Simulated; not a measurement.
## AlGaN2: single-point calculation

The run: single-point calculation of AlGaN2 (P-4m2, 4 atoms in the cell). Method and program: DFT, PBEsol, plane waves, PAW, no spin polarisation.

The structure was built on a prototype by a generator; it need not be a known phase. Some settings of this run were made unusual or wrong on purpose. The geometry comes from this level: r2SCAN.

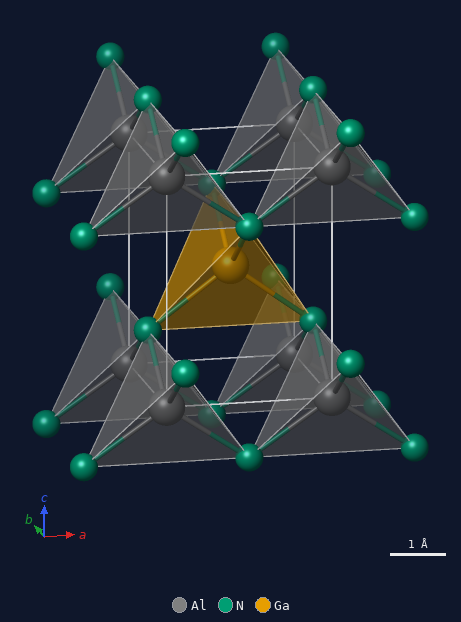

The input geometry (polyhedral view of the cell of the calculation, seen slightly off an axis; polyhedra are completed across the faces of the cell). An atom can appear more than once, as a periodic image.

## Outcome

| quantity | value |
| --- | --- |
| outcome | converged |
| space group (tolerance 0.01 Å) | P-4m2 (115) |
| electrons treated | 26 |
| free energy | −5017.7351 eV |
| Fermi energy | 9.505 eV |
| gap on the k-point mesh | 2.20 eV |
| hardware | 4 threads of Arm Neoverse V2, 24 GiB of memory available, shared host |
| wall time | 5.6 s (CPU time 18 s) |
| peak memory | 0.55 GiB |

## What went wrong

Some settings of this run were drawn to be unusual or wrong. It converged; results that depend on the unusual settings are not reference values. So coarse a mesh can miss the band edges, so the true gap of this method can be much smaller, or zero.

## Input file
```yaml
crystal:
  lattice:
    - [3.1384692145, 0.0, 0.0]
    - [0.0, 3.1384692145, 0.0]
    - [0.0, 0.0, 4.42272072]
  atoms:
    - { symbol: Al, position: [0.0, 0.0, 0.0] }
    - { symbol: "N", position: [0.0, 0.5, 0.2390927587] }
    - { symbol: Ga, position: [0.5, 0.5, 0.5] }
    - { symbol: "N", position: [0.5, 0.0, 0.7609072413] }
kpoints:
  mp_grid: { grid: [1, 1, 1] }
hamiltonian:
  xc: pbesol
scf:
  occupations: { method: fixed }
output:
  optics:
    e_range: [0, 15]
    de: 0.05
    sigma: 0.05
    scissors: 1.0
    scheme: gaussian
    bands: auto
  write_density: true
  write_potential: true
  elf: true
  volumetric_format: npy
```

Launched with:
```bash
dft run input.yaml --threads 4 --pin off --max-ram 3686MiB --backend cpu --events-out ev --progress --plain --runs-dir out
```

## What the program printed
```
Engine: dft, aarch64-unknown-linux-gnu
Pseudopotentials: kind: paw
Pseudopotential: Al, paw, valence charge 3, recommended cutoff 420 eV (normal), Al.paw
Pseudopotential: N, paw, valence charge 5, recommended cutoff 420 eV (normal), N.paw
Pseudopotential: Ga, paw, valence charge 13, recommended cutoff 420 eV (normal), Ga.paw
Functional definition: PBEsol
  exchange = pbesol_x
  correlation = pbesol_c
Crystal: 4 atoms, lattice volume = 43.564 Å³
Basis set: ecut = 420 eV, 855 PW (Γ)
Bands: 17, of which v1, the nominal top of the filled ones, is band 13 counted from 1 (12 counted from 0)
Symmetry: 8 space group operations
Space group: P-4m2 (ITA 115), of the structure as read, at distance tolerance 3.5e-5 Å
k-points: 1
Non-local potential: Al, projectors of the file, l = 0: 2, l = 1: 2, l = 2: 1
Non-local potential: N, projectors of the file, l = 0: 2, l = 1: 2, l = 2: 1
Non-local potential: Ga, projectors of the file, l = 0: 2, l = 1: 2, l = 2: 3, l = 3: 1
PAW form: soft (Blöchl's): semilocal exchange-correlation on the pseudo side does not see the compensation charge
PAW frozen core: Al, regenerated for the run's functional, and the local potential with it (the file was generated under x = pbe(κ = 0.804, μ = 0.2195149727645171), c = pbe(β = 0.06672455060314922))
PAW frozen core: N, regenerated for the run's functional, and the local potential with it (the file was generated under x = pbe(κ = 0.804, μ = 0.2195149727645171), c = pbe(β = 0.06672455060314922))
PAW frozen core: Ga, regenerated for the run's functional, and the local potential with it (the file was generated under x = pbe(κ = 0.804, μ = 0.2195149727645171), c = pbe(β = 0.06672455060314922))
PAW one-centre angular grid: Al, 110 points (default); XC on 64 Gauss nodes
PAW one-centre angular grid: N, 110 points (default); XC on 64 Gauss nodes
PAW one-centre angular grid: Ga, 590 points (default); XC on 64 Gauss nodes
Initial density: superposition of atomic densities (neutral atoms: chi_scale 0, normalization atom), corrected by the library's trained network
Initial wavefunctions: pseudopotential atomic-orbital guess
Functional: x = pbesol(κ = 0.804, μ = 0.12345679012345678), c = pbesol(β = 0.046)
SCF iter   1: F=—  HF=-5018.353936 eV  |F-HF|=—  |Δ(HF+E_count)|=         —  Δρ=7.14e-2  dr2=2.13e0  ethr=1.77e-3  ⟨swp⟩=4.0  Hψ=68  notcnv=0  defer=2
preconditioner: auto → none  [insulator: Δε(μ)=2.709 eV  Ē_g=14.141 eV  n_scr=14 (ndim 8)  ℏωp=28.7 eV  f_vac=0.000  ε∞_Penn≈5.1]
SCF iter   2: F=—  HF=-5017.774857 eV  |F-HF|=—  |Δ(HF+E_count)|=   5.79e-1  Δρ=3.54e-2  dr2=3.17e-1  ethr=1.77e-3  ⟨swp⟩=3.0  Hψ=41  notcnv=0  defer=2
SCF iter   3: F=—  HF=-5017.719762 eV  |F-HF|=—  |Δ(HF+E_count)|=   5.51e-2  Δρ=1.26e-2  dr2=3.50e-2  ethr=1.22e-3  ⟨swp⟩=2.0  Hψ=26  notcnv=0  defer=2
SCF iter   4: F=—  HF=-5017.733995 eV  |F-HF|=—  |Δ(HF+E_count)|=   1.42e-2  Δρ=4.68e-3  dr2=6.13e-3  ethr=1.35e-4  ⟨swp⟩=3.0  Hψ=40  notcnv=0  defer=2
SCF iter   5: F=—  HF=-5017.734977 eV  |F-HF|=—  |Δ(HF+E_count)|=   9.82e-4  Δρ=7.37e-4  dr2=1.68e-4  ethr=2.36e-5  ⟨swp⟩=3.0  Hψ=32  notcnv=0  defer=2
SCF iter   6: F=—  HF=-5017.735083 eV  |F-HF|=—  |Δ(HF+E_count)|=   1.06e-4  Δρ=2.62e-4  dr2=2.32e-5  ethr=6.48e-7  ⟨swp⟩=2.0  Hψ=32  notcnv=0  defer=2
SCF iter   7: F=—  HF=-5017.735085 eV  |F-HF|=—  |Δ(HF+E_count)|=   1.80e-6  Δρ=8.75e-5  dr2=1.09e-6  ethr=8.93e-8  ⟨swp⟩=2.0  Hψ=29  notcnv=0
SCF iter   8: F=—  HF=-5017.735069 eV  |F-HF|=—  |Δ(HF+E_count)|=   1.57e-5  Δρ=1.07e-5  dr2=4.84e-8  ethr=4.21e-9  ⟨swp⟩=2.0  Hψ=30  notcnv=0
SCF iter   9: F=—  HF=-5017.735069 eV  |F-HF|=—  |Δ(HF+E_count)|=   1.97e-8  Δρ=8.50e-7  dr2=1.94e-10  ethr=1.86e-10  ⟨swp⟩=2.0  Hψ=30  notcnv=0
SCF iter  10: F=-5017.735069 eV  HF=-5017.735069 eV  |F-HF|=3.64e-12  |Δ(HF+E_count)|=  7.01e-10  Δρ=1.06e-7  dr2=4.04e-12  ethr=1.00e-12  ⟨swp⟩=3.0  Hψ=69  notcnv=0
SCF 1 converged in 10 iterations: F = -5017.735069 eV  dr2 = 4.04e-12
  greatest PAW one-centre occupation: 0.997 electrons in one spin orbital (limit 2), on the Ga atom at site 2 (counted from 0), in its partial waves of l = 2
```

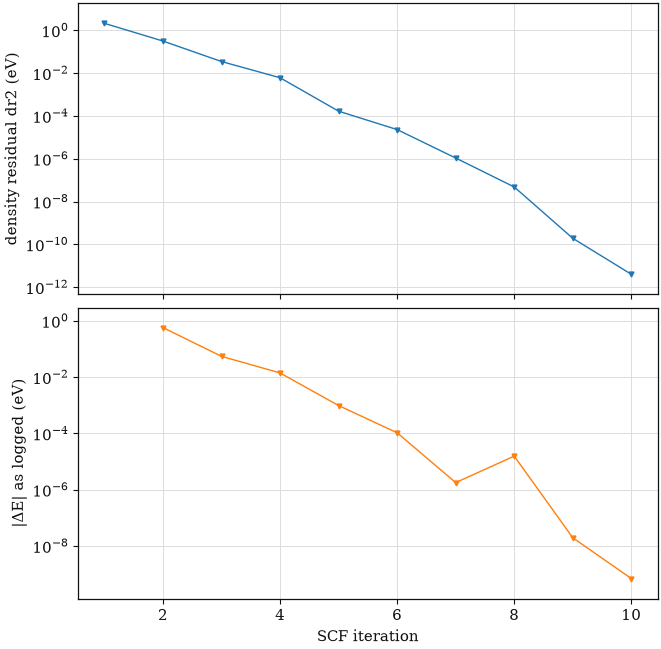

Convergence of the self-consistent field: density residual dr2 and size of the energy change against the SCF iteration. The residual falls at every step.

```
NSCF: frozen V_eff on 1 k-points
Optics k sum: 0 of 1 k-points
Optics k sum: 1 of 1 k-points
Optics k sum: 0 of 1 k-points
Optics k sum: 1 of 1 k-points
Optics k sum: 0 of 1 k-points
Optics k sum: 1 of 1 k-points
NSCF: frozen V_eff on 1 k-points
Optics k sum: 0 of 1 k-points
Optics k sum: 1 of 1 k-points
Optics k sum: 0 of 1 k-points
Optics k sum: 1 of 1 k-points
Optics k sum: 0 of 1 k-points
Optics k sum: 1 of 1 k-points
NSCF: frozen V_eff on 1 k-points
Optics k sum: 0 of 1 k-points
Optics k sum: 1 of 1 k-points
Optics k sum: 0 of 1 k-points
Optics k sum: 1 of 1 k-points
Optics k sum: 0 of 1 k-points
Optics k sum: 1 of 1 k-points
output.optics: what the bands over the 69 summed would add to eps1, eps2 and the energy-loss function is held between a lower and an upper bound (6 Lanczos steps). eps1, eps2 and their loss function (loss_summed_bands) are given on every row as the summed bands alone make them. Along an axis, on a row where the two bounds hold the loss function to about 1 % of the greater of itself and 0.5 % of |1/eps|, its cell (loss_completed) is given, with the completed eps1 and eps2 that it is formed of (a cell that is left empty reads nan in the table and null in the record). The two bounds hold it so along every axis on all 301 rows up to 15.000 eV. The run works to bound the rows up to 37.296 eV and no higher ones: a peak of the loss function over that energy may be left empty with no warning. To have the run work for it, set output.optics.bands.spectra_wanted_up_to to a higher energy. To bound the rows up to 37.296 eV, whichever of them the table shows (the first pass's bands fell short of that, or broke a premise of the two bounds), the run solved the spectra's band pass at 50, 62 and 69 bands: a run solves no more than 3 such passes. perfect_screening_sum, loss_f_sum_n_eff and, beside carriers, perfect_screening_limit are those of loss_summed_bands: over the bounded function the two sums would run over rows that are not all bounded, and lack what the bands left out lay past the top of the energy grid. Bounded is said of the bands left out alone, which are those that the basis at basis.ecutwfc holds: it says nothing of that cutoff, of the k-point mesh, of what the sum inside its cells errs by (eps2_relative_error), of the factors of all_electron_strengths, nor of how far the SCF is converged. The bands left out are taken at the k-points, and what their mean over the points' cells stands off that by is in neither bound: what is assumed of it, which the test of a row counts in, is 0.46 % of |eps| at the most among the values given; a lone k-point or star has no spread of its own, and two or three are taken to part by no less than one; an output.optics.nscf_kmesh whose points fall into four stars or more gives its own (unshifted, two points a side of a simple cubic cell, which gave two of 64 atoms their empty rows back, and three of a face- or body-centred one)
SCF converged after 10 iterations
Free energy (F): -5017.735069 eV
Harris-Foulkes:  -5017.735069 eV  (|F-HF|=3.64e-12)
Internal energy: -5017.735069 eV  (E = F + TS)
E sigma→0 (E₀):  -5017.735069 eV
Fermi energy:    9.504742 eV
--- Per-component energies (eV) ---
  E_band       = 19.079716
  E_kinetic    = 428.131082
  E_local      = -2482.187584  (includes V_loc(G=0)·N_el)
  E_nonlocal   = 528.616317
  E_hartree    = 1126.129921
  E_xc         = -228.034935
  E_vxc        = -241.034811  (∫ρ·V_xc dr)
  E_paw        = -2657.909769  (= ΣΔE_a)
  E_vpaw       = -466.705257  (= ΣTr[D̂ρ^β])
  E_aug_tail   = 0.000141  (compensation charges beyond the density's cutoff)
  E_ewald      = -1733.418557
  E_core_change = 0.938314  (= ΣΔE_core)
  E_smearing   = -0.000000  (= −TS)
  E_closure    = -0.000000  (closes the sum)
  Σ components = -5017.735069   (vs F -5017.735069, Δ=0.00e0)
--- Band table (eV) ---
  k-point 0: bands = ["-6.4055", "-5.8857", "-5.2538", "-5.2476", "-5.2476", "-5.0557", "-2.6380", "3.3017", "6.8717", "6.8717", "9.2191", "9.5047", "9.5047", "11.7078", "11.9438", "16.2093", "19.4922"]
```

## File rho_z.tsv
```
# z_ang	rho[e/angstrom^3]
# format = dft-planar-average/11
# lattice	3.138469215	0.000000000	0.000000000
# lattice	0.000000000	3.138469215	0.000000000
# lattice	0.000000000	0.000000000	4.422720720
# sites	4
# site	13	0.000000000	0.000000000	0.000000000
# site	7	0.000000000	1.569234607	1.057440498
# site	31	1.569234607	1.569234607	2.211360360
# site	7	1.569234607	0.000000000	3.365280222
0.000000	1.856076e-1
0.147424	1.983275e-1
0.294848	2.377006e-1
0.442272	3.049857e-1
0.589696	3.999861e-1
0.737120	5.062425e-1
0.884544	5.924556e-1
1.031968	6.298344e-1
1.179392	6.077370e-1
1.326816	5.462981e-1
1.474240	4.795846e-1
1.621664	4.539037e-1
1.769088	5.604997e-1
1.916512	9.275971e-1
2.063936	1.505431e0
2.211360	1.818019e0
2.358784	1.505431e0
2.506208	9.275971e-1
2.653632	5.604997e-1
2.801056	4.539037e-1
2.948480	4.795846e-1
3.095905	5.462981e-1
3.243329	6.077370e-1
3.390753	6.298344e-1
3.538177	5.924556e-1
3.685601	5.062425e-1
3.833025	3.999861e-1
3.980449	3.049857e-1
4.127873	2.377006e-1
4.275297	1.983275e-1
```

## File v_z.tsv
```
# z_ang	v_es[eV]	v_tot[eV]
# format = dft-planar-average/11
# xc	pbesol
# density_cutoff_ev	1680
# datasets	Al=:simpson_from_first_knot:soft:shift=-732380	N=:simpson_from_first_knot:soft:shift=-194789	Ga=:simpson_from_first_knot:soft:shift=-1252651
# lattice	3.138469215	0.000000000	0.000000000
# lattice	0.000000000	3.138469215	0.000000000
# lattice	0.000000000	0.000000000	4.422720720
# sites	4
# site	13	0.000000000	0.000000000	0.000000000
# site	7	0.000000000	1.569234607	1.057440498
# site	31	1.569234607	1.569234607	2.211360360
# site	7	1.569234607	0.000000000	3.365280222
0.000000	6.609791e0	-3.796866e0
0.147424	6.546340e0	-3.864018e0
0.294848	6.343384e0	-4.091720e0
0.442272	5.699700e0	-4.776691e0
0.589696	4.695993e0	-5.850743e0
0.737120	3.796627e0	-6.898127e0
0.884544	3.216476e0	-7.636119e0
1.031968	2.983149e0	-7.980210e0
1.179392	3.142664e0	-7.878698e0
1.326816	3.568989e0	-7.446193e0
1.474240	3.996140e0	-6.981937e0
1.621664	4.315789e0	-6.634489e0
1.769088	4.287399e0	-6.659686e0
1.916512	3.862884e0	-7.093819e0
2.063936	3.489279e0	-7.481147e0
2.211360	3.368741e0	-7.606638e0
2.358784	3.489279e0	-7.481147e0
2.506208	3.862884e0	-7.093819e0
2.653632	4.287399e0	-6.659686e0
2.801056	4.315789e0	-6.634489e0
2.948480	3.996140e0	-6.981937e0
3.095905	3.568989e0	-7.446193e0
3.243329	3.142664e0	-7.878698e0
3.390753	2.983149e0	-7.980210e0
3.538177	3.216476e0	-7.636119e0
3.685601	3.796627e0	-6.898127e0
3.833025	4.695993e0	-5.850743e0
3.980449	5.699700e0	-4.776691e0
4.127873	6.343384e0	-4.091720e0
4.275297	6.546340e0	-3.864018e0
```

## File optics_head.txt
```
# E[eV]	eps2_xx	eps2_yy	eps2_zz	eps2_xy	eps2_xz	eps2_yz	eps1_xx	eps1_yy	eps1_zz	eps1_xy	eps1_xz	eps1_yz	loss_summed_bands_xx	loss_summed_bands_yy	loss_summed_bands_zz	eps1_completed_xx	eps1_completed_yy	eps1_completed_zz	eps2_completed_xx	eps2_completed_yy	eps2_completed_zz	loss_completed_xx	loss_co
# format = dft-optics/6
# eps_inf(xx yy zz) = 5.801195 5.801195 5.805052
# eps_inf_bands = all
# eps_inf_summed_bands(xx yy zz) = 5.776027 5.776027 5.779484
# eps_inf_completed(xx yy zz) = 5.801195 5.801195 5.805052
# k_sum = mesh_cells
# eps2_relative_error = 0.0474
# eps_inf_relative_error = 0.0061
# f_sum_n_eff(xx yy zz) = 18.843792 18.843792 18.768211 of n_electrons = 26.000000
# f_sum_n_eff_momentum_only(xx yy zz) = 15.987158 15.987158 15.974288
# loss_f_sum_n_eff(xx yy zz) = 20.318735 20.318735 20.243509
# perfect_screening_sum(xx yy zz) = 0.826871 0.826871 0.826974
# perfect_screening_sum_on_rows(xx yy zz) = 0.826871 0.826871 0.826974
# the maxima of the summed bands' own loss function (the loss_summed_bands columns) are measured between the rows too: peak_sampling_summed_bands says what part of their heights the rows count for, and missed_extrema_summed_bands lists those of which they count for under four fifths, the half width
# peak_sampling_summed_bands_xx(least_part_sampled least_sampled_at_ev n_extrema n_missed) = 9.949399e-1 9.028742965192338 24 0
# peak_sampling_summed_bands_yy(least_part_sampled least_sampled_at_ev n_extrema n_missed) = 9.949399e-1 9.028742965192338 24 0
# peak_sampling_summed_bands_zz(least_part_sampled least_sampled_at_ev n_extrema n_missed) = 9.859774e-1 9.027579956174257 21 0
# peak_sampling_completed and missed_extrema_completed say the same of the loss function that is bounded in the bands left out (the loss_completed columns), of its maxima between two points that are bounded alone
# peak_sampling_completed_xx(least_part_sampled least_sampled_at_ev n_extrema n_missed) = 9.944458e-1 9.027768763420267 24 0
# peak_sampling_completed_yy(least_part_sampled least_sampled_at_ev n_extrema n_missed) = 9.944458e-1 9.027768763420266 24 0
# peak_sampling_completed_zz(least_part_sampled least_sampled_at_ev n_extrema n_missed) = 9.848461e-1 9.026745291476658 21 0
# n_bands = 69
# n_bands_set_by = photon_energy
# the loss_summed_bands columns' heights are not shown to be converged in n_bands (drawn for output.optics.bands)
# valid_up_to_ev = 32.355138
# least_direct_gap_ev = 2.203054e0 at k(fractional) = 0.000000 0.000000 0.000000, k_point = 0, channel = 0, bands = 12 13 (counted from 0)
# evaluated_top_ev = 84.700000
# all_electron_strengths = true
# band_completion = completed
# the eps1, eps2 and loss_summed_bands columns, and eps_inf_summed_bands or eps1_interband_at_0, are the summed bands' own on every row. eps_inf is eps_inf_completed where that is given along all three axes. loss_summed_bands is the loss function of that eps1 and eps2 (beside carriers the total's).
# response = whole
# tolerance = 0.01
# method = lanczos_chains
# lanczos_steps = 6
# chains_run = together
# ended_by = wanted_rows_settled
# boundable_up_to_ev = 32.355138
# wanted_up_to_ev = 37.295847
# the run works to bound the rows up to wanted_up_to_ev and no higher ones, so that a peak of the completed columns over that energy may read nan with no warning: a higher spectra_wanted_up_to under output.optics.bands (a deck at auto types it in the place of auto) has the run work for it too
# change_inside_cells = 0.0046 (assumed)
# the bands left out are taken at the k-points, and what their mean over the points' cells stands off that by is in neither bound: this much, as a part of |eps| at the most among the values given, which the test of a row counts in (under method = linear_solves it holds an estimate of how far a sum a
# bound_at_0(xx yy zz) = bounded bounded bounded
# rows_by_bound_xx(bounded bounds_too_wide limited_by_band_error limited_by_mesh_spread above_boundable_range not_finite) = 301 0 0 0 0 0
# rows_by_bound_yy(bounded bounds_too_wide limited_by_band_error limited_by_mesh_spread above_boundable_range not_finite) = 301 0 0 0 0 0
# rows_by_bound_zz(bounded bounds_too_wide limited_by_band_error limited_by_mesh_spread above_boundable_range not_finite) = 301 0 0 0 0 0
# bounded_ranges_ev_xx = 0.000000-15.000000
# bounded_ranges_ev_yy = 0.000000-15.000000
# bounded_ranges_ev_zz = 0.000000-15.000000
```
